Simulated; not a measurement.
C

The calculation's input:

```
crystal:
  lattice:
    - [7.383, 0.0, 0.0]
    - [3.6915, 6.3938655561, 0.0]
    - [0.0, 0.0, 19.354]
  atoms:
    - { symbol: C, position: [0.0, 0.0, 0.4133512452] }
    - { symbol: C, position: [0.0, 0.3333333333, 0.4133512452] }
    - { symbol: C, position: [0.0, 0.6666666667, 0.4133512452] }
    - { symbol: C, position: [0.3333333333, 0.0, 0.4133512452] }
    - { symbol: C, position: [0.3333333333, 0.3333333333, 0.4133512452] }
    - { symbol: C, position: [0.3333333333, 0.6666666667, 0.4133512452] }
    - { symbol: C, position: [0.6666666667, 0.0, 0.4133512452] }
    - { symbol: C, position: [0.6666666667, 0.3333333333, 0.4133512452] }
    - { symbol: C, position: [0.6666666667, 0.6666666667, 0.4133512452] }
    - { symbol: C, position: [0.1111111111, 0.1111111111, 0.4133512452] }
    - { symbol: C, position: [0.1111111111, 0.4444444444, 0.4133512452] }
    - { symbol: C, position: [0.1111111111, 0.7777777778, 0.4133512452] }
    - { symbol: C, position: [0.4444444444, 0.1111111111, 0.4133512452] }
    - { symbol: C, position: [0.4444444444, 0.4444444444, 0.4133512452] }
    - { symbol: C, position: [0.4444444444, 0.7777777778, 0.4133512452] }
    - { symbol: C, position: [0.7777777778, 0.1111111111, 0.4133512452] }
    - { symbol: C, position: [0.7777777778, 0.4444444444, 0.4133512452] }
    - { symbol: C, position: [0.7777777778, 0.7777777778, 0.4133512452] }
    - { symbol: C, position: [0.0, 0.0, 0.5866487548] }
    - { symbol: C, position: [0.0, 0.3333333333, 0.5866487548] }
    - { symbol: C, position: [0.0, 0.6666666667, 0.5866487548] }
    - { symbol: C, position: [0.3333333333, 0.0, 0.5866487548] }
    - { symbol: C, position: [0.3333333333, 0.3333333333, 0.5866487548] }
    - { symbol: C, position: [0.3333333333, 0.6666666667, 0.5866487548] }
    - { symbol: C, position: [0.6666666667, 0.0, 0.5866487548] }
    - { symbol: C, position: [0.6666666667, 0.3333333333, 0.5866487548] }
    - { symbol: C, position: [0.6666666667, 0.6666666667, 0.5866487548] }
    - { symbol: C, position: [0.2222222222, 0.2222222222, 0.5866487548] }
    - { symbol: C, position: [0.2222222222, 0.5555555556, 0.5866487548] }
    - { symbol: C, position: [0.2222222222, 0.8888888889, 0.5866487548] }
    - { symbol: C, position: [0.5555555556, 0.2222222222, 0.5866487548] }
    - { symbol: C, position: [0.5555555556, 0.5555555556, 0.5866487548] }
    - { symbol: C, position: [0.5555555556, 0.8888888889, 0.5866487548] }
    - { symbol: C, position: [0.8888888889, 0.2222222222, 0.5866487548] }
    - { symbol: C, position: [0.8888888889, 0.5555555556, 0.5866487548] }
    - { symbol: C, position: [0.8888888889, 0.8888888889, 0.5866487548] }
scf:
  occupations: { method: gaussian, width: 0.05 }
output:
  forces: true
  stress: false
  core_levels: { shells: { C: "1s" }, counted_from: fermi_level }
  write_density: true
  write_potential: true
  elf: true
  volumetric_format: npy
hamiltonian:
  xc: lda
kpoints:
  mp_grid: { grid: [12, 12, 1] }
efield:
  axis: 3
  dipole_correction: true
```

Command:

```sh
dft run input.yaml --threads 8 --pin off --max-ram 20480MiB --backend cpu --events-out ev --progress --plain --runs-dir out
```

The calculation used an electronic-structure code, DFT LDA, scalar-relativistic, plane waves, PAW.

### What can the converged valence pseudo-density and electron localisation function tell about the bonding?

C–C (1.42 Å): ρ is about 2 e/Å³ halfway; the ELF peaks at about 0.95 between the atoms (a covalent bond).

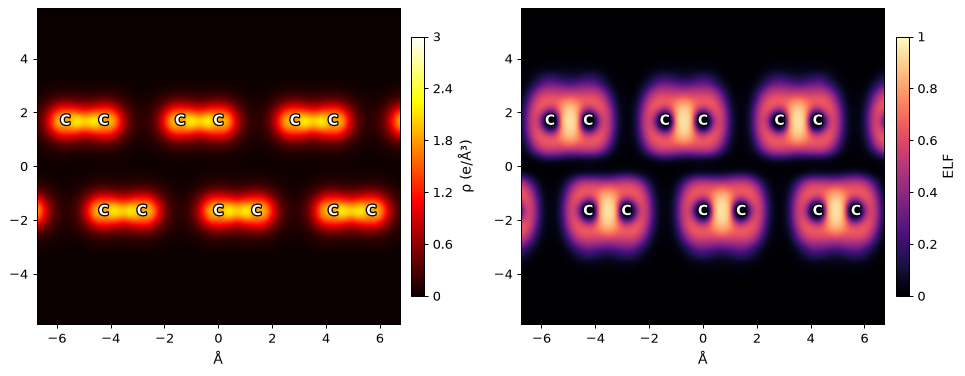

Computed valence pseudo-density and electron localisation function on the (11̄0) plane of the calculation cell, a cut from vacuum to vacuum, in this order. 

The LDA single point behind this (36 atoms in its input) needed 3.8 min of wall time on 8 threads of Intel Xeon Platinum 8259CL (Skylake/Cascade Lake), with a peak memory of 4.2 GiB. The host was shared, so the time is rough. The program was a development build.
